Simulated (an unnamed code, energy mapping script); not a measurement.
## EuSe in the rock-salt structure: exchange couplings worked by hand

Given the energies of a few magnetic orders of EuSe in the rock-salt structure, solve for the couplings by hand and predict the energy of an order left out.

Program: the unnamed code. Level of theory: PBE with U = 6 eV on Eu f, ortho-atomic projectors; plane waves, U on orthogonalised atomic orbitals unless named otherwise, collinear spin, no spin–orbit coupling. Results are calculated unless marked as measured.

## 1. The starting structure

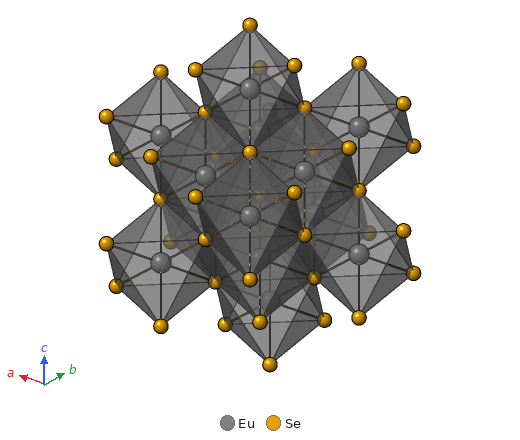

The cell as given, from a free direction (europium grey, selenium orange). This picture shows the conventional cell, with its axes. Some periodic images of atoms are drawn too.

Coordinates:

```cif
data_structure
_symmetry_space_group_name_H-M 'P 1'
_symmetry_Int_Tables_number 1
_cell_length_a 4.4086
_cell_length_b 4.4086
_cell_length_c 4.4086
_cell_angle_alpha 60.000
_cell_angle_beta 60.000
_cell_angle_gamma 60.000
_cell_volume 60.59
loop_
_atom_site_label
_atom_site_type_symbol
_atom_site_fract_x
_atom_site_fract_y
_atom_site_fract_z
_atom_site_occupancy
Eu1 Eu 0.00000 0.00000 0.00000 1
Se2 Se 0.50000 0.50000 0.50000 1
```

This cell was built for the study (rocksalt prototype, lattice guessed from radii), not taken from an experiment; the compound need not form in this structure.

The cell was relaxed beforehand in the unnamed code under PBE with U = 6 eV on Eu f, ortho-atomic projectors, from parallel moments.

## 2. Two of the runs

The parallel order and one order with opposed moments, in one cell and on one mesh:

Input file input.yaml:

```yaml
crystal:
  lattice:
    - [0.0, -3.117378743, -3.117378743]
    - [-3.117378743, 0.0, -3.117378743]
    - [3.117378743, 3.117378743, -6.234757486]
  atoms:
    - { symbol: Eu, position: [0.5, 0.5, 0.5], spin: 7.0 }
    - { symbol: Eu, position: [0.0, 0.0, 0.0], spin: 7.0 }
    - { symbol: Se, position: [0.75, 0.75, 0.75] }
    - { symbol: Se, position: [0.25, 0.25, 0.25] }
magnetization:
  spin_polarized: true
kpoints:
  mp_grid: { grid: [7, 7, 7] }
hamiltonian:
  xc: pbe
  hubbard:
    sites:
      - { species: Eu, l: f, u_eff: 6.0 }
      - { site: 0, l: f, u_eff: 6.0, starting_ns: [{ spin: up, occupation_matrix: eu1_major }, { spin: down, occupation_matrix: eu1_minor }] }
      - { site: 1, l: f, u_eff: 6.0, starting_ns: [{ spin: up, occupation_matrix: eu1_major }, { spin: down, occupation_matrix: eu1_minor }] }
    projectors: ortho-atomic
    occupation_matrices:
      eu1_major:
        matrix:
          - [0.994, 0.0, 0.0, 0.0, 0.0, 0.0, 0.0]
          - [0.0, 0.995, 0.0, 0.0, 0.0, 0.001, 0.0]
          - [0.0, 0.0, 0.995, 0.0, 0.0, 0.0, -0.001]
          - [0.0, 0.0, 0.0, 0.996, 0.0, 0.0, 0.0]
          - [0.0, 0.0, 0.0, 0.0, 0.996, 0.0, 0.0]
          - [0.0, 0.001, 0.0, 0.0, 0.0, 0.995, 0.0]
          - [0.0, 0.0, -0.001, 0.0, 0.0, 0.0, 0.995]
      eu1_minor:
        matrix:
          - [0.002, 0.0, 0.0, 0.0, 0.0, 0.0, 0.0]
          - [0.0, 0.001, 0.0, 0.0, 0.0, -0.001, 0.0]
          - [0.0, 0.0, 0.001, 0.0, 0.0, 0.0, 0.001]
          - [0.0, 0.0, 0.0, 0.001, 0.0, 0.0, 0.0]
          - [0.0, 0.0, 0.0, 0.0, 0.001, 0.0, 0.0]
          - [0.0, -0.001, 0.0, 0.0, 0.0, 0.002, 0.0]
          - [0.0, 0.0, 0.001, 0.0, 0.0, 0.0, 0.002]
scf:
  occupations: { method: fermi_dirac, width: 0.05 }
output:
  eigenvalues: true
  write_density: true
  write_potential: true
  elf: true
  volumetric_format: npy
```

Started as:

```console
$ dft run input.yaml --threads 4 --pin off --max-ram 8192MiB --backend cpu --events-out ev --progress --plain --runs-dir out
```

Numbers of over 12 decimals in the logs are rounded to 6 here.

Log:

```text
[...]
k-point 0 ↑: bands = [... 29 lower, 7.8423, 7.9215, 7.9215, 7.9460, 7.9485, 7.9486, 7.9486, 7.9529, ... 11 higher]
  k-point 1 ↑: bands = [... 29 lower, 7.8484, 7.9427, 7.9427, 7.9458, 7.9458, 7.9488, 7.9526, 7.9529, ... 11 higher]
  k-point 2 ↑: bands = [... 29 lower, 7.8631, 7.9267, 7.9268, 7.9493, 7.9520, 7.9831, 8.0272, 8.0272, ... 11 higher]
  k-point 99 ↓: bands = [... 29 lower, 13.9777, 14.2791, 14.5652, 15.1506, 15.5217, 15.6246, 15.7386, 16.2175, ... 11 higher]
Occupation matrices written to <dir>
[key lines of the parts left out:]
SCF converged after 13 iterations
Magnetization: 14.0000 μB (40.0000 up, 26.0000 down)
Free energy (F): -28478.780543 eV
Fermi energy:    9.456756 eV
```

Elapsed: 92 s, on 4 threads of Arm Neoverse N1, shared host; peak memory 1.2 GiB; 4.5 min of CPU time.

Edit input.yaml of step 2 so:

```diff
@@ -7,3 +7,3 @@
     - { symbol: Eu, position: [0.5, 0.5, 0.5], spin: 7.0 }
-    - { symbol: Eu, position: [0.0, 0.0, 0.0], spin: 7.0 }
+    - { symbol: Eu, position: [0.0, 0.0, 0.0], spin: -7.0 }
     - { symbol: Se, position: [0.75, 0.75, 0.75] }
@@ -20,3 +20,3 @@
       - { site: 0, l: f, u_eff: 6.0, starting_ns: [{ spin: up, occupation_matrix: eu1_major }, { spin: down, occupation_matrix: eu1_minor }] }
-      - { site: 1, l: f, u_eff: 6.0, starting_ns: [{ spin: up, occupation_matrix: eu1_major }, { spin: down, occupation_matrix: eu1_minor }] }
+      - { site: 1, l: f, u_eff: 6.0, starting_ns: [{ spin: up, occupation_matrix: eu1_minor }, { spin: down, occupation_matrix: eu1_major }] }
     projectors: ortho-atomic
```

Log:

```text
[...]
Crystal: 4 atoms, lattice volume = 121.179 Å³
Basis set: ecut = 420 eV, 2413 PW (Γ)
Bands: 48, of which v1, the nominal top of the filled ones, is band 33 counted from 1 (32 counted from 0)
Symmetry: 4 space group operations
k-points: 100 of 343
[...]
Starting moments: Σ|m| = 14 μB on 2 of 4 sites
[...]
k-point 1 ↑: bands = [... 29 lower, 7.9640, 8.5392, 8.6508, 8.6508, 11.3223, 11.8956, 11.9225, 11.9225, ... 11 higher]
  k-point 2 ↑: bands = [... 29 lower, 7.9640, 8.2836, 8.4852, 8.4852, 11.6309, 12.1276, 12.1276, 12.2241, ... 11 higher]
  k-point 99 ↓: bands = [... 29 lower, 7.9354, 7.9377, 8.0281, 8.0983, 11.5860, 12.3862, 13.3585, 13.5978, ... 11 higher]
Occupation matrices written to <dir>
[key lines of the parts left out:]
SCF converged after 12 iterations
Magnetization: 0.0000 μB (33.0000 up, 33.0000 down)
Free energy (F): -28478.779351 eV
Fermi energy:    9.424194 eV
```

The job ended after 41 s (4 threads; peak memory 1.1 GiB).

At zero occupation width the energies are -28478.78054 and -28478.77935 eV for 2 Eu atoms, so ΔE = 1000 × (-28478.77935 − (-28478.78054)) / 2 = 0.60 meV a magnetic atom.

## 3. The orders used, and who is opposed

Each order is measured in this way from the parallel run of its own cell. n counts, for a mean magnetic atom, the neighbours of each shell whose moment is opposed.

| order | ΔE (meV) | n at 4.41 Å (of 12) | n at 6.24 Å (of 6) |
| --- | --- | --- | --- |
| compensated +− in cell A | 0.60 | 6 | 6 |
| compensated +− in cell B | 3.96 | 8 | 0 |
| uncompensated ++− in cell C | ? | 6.67 | 2.67 |

Wanted: the couplings, and ΔE of the order “uncompensated ++− in cell C”.

## 4. The equations

With E = −Σ J e·e over ordered pairs of unit vectors, an atom's energy is −Σ J (z − 2n), since each opposed neighbour turns +1 into −1. Against the parallel order, ΔE = 2 Σ n J:

- 12 J₁ + 12 J₂ = 0.60
- 16 J₁ = 3.96

Cramer's rule: the determinant of the left side is D = -192; with the column of each J replaced by the energies it is D₁ = -47.52 and D₂ = 37.92. So J₁ = 0.247 meV and J₂ = -0.198 meV.

## 5. The order left out

ΔE = 13.34 × (0.247) + 5.34 × (-0.198) = 2.25 meV.

## 6. Mean-field temperature

In the lowest order (parallel) a spin feels the field h = 2 J₀ m with J₀ = Σ J (z − 2n) = (0.247) × (12) + (-0.198) × (6) = 1.785 meV. For classical unit spins m ≈ h/3k_BT near the transition, so k_BT = 2 J₀/3 and T = 2 × 1.785 / (3 × 0.08617) = 13.8 K.

## 7. Outcome

| Item | Value |
| --- | --- |
| J₁, Eu–Eu at 4.41 Å | 0.247 meV |
| J₂, Eu–Eu at 6.24 Å | -0.198 meV |
| ΔE predicted for the withheld order | 2.25 meV |
| ΔE of the withheld run | 2.28 meV |
| mean-field temperature by hand | 13.8 K |

**Reading.** The hand solution predicts 2.25 meV and the withheld run gave 2.28 meV, a miss of 0.03 meV on a scale of 3.96 meV, so these shells carry the energies well. A least-squares fit to all 4 orders gives 0.248 and -0.199 meV. The least-squares couplings give 13.8 K in mean field and 7.5 K by Monte Carlo, which keeps the fluctuations. This set was picked because its moments stay put and its equations are well conditioned; many sets are less well behaved. Shells left out of the hand model add to these values wherever the orders used reverse them, so each J is partly a sum. A fit with one more shell, at 7.64 Å, gives 0.25, -0.20 and -0.0029 meV and 13.8 K in mean field. The cell was built from a prototype and relaxed; a distortion that needs a larger cell, or another structure that the compound may prefer, is not captured.

[Logs and program files are shortened in this print: banners, set-up blocks, solver, clock and traceback lines can be left out without a mark of their own.]

[Logs are printed without paths, hosts, clocks, repeated set-up lines and the standing remarks that a program may print on its own settings, such as how far it seeks lower states.]

[Hosts, paths, dates, database ids (printed as entryN), source tags and the programs' standing remarks are cut or masked in the printed files.]

[Where a cell is said to come from a database of computed structures, the database is the Materials Project.]
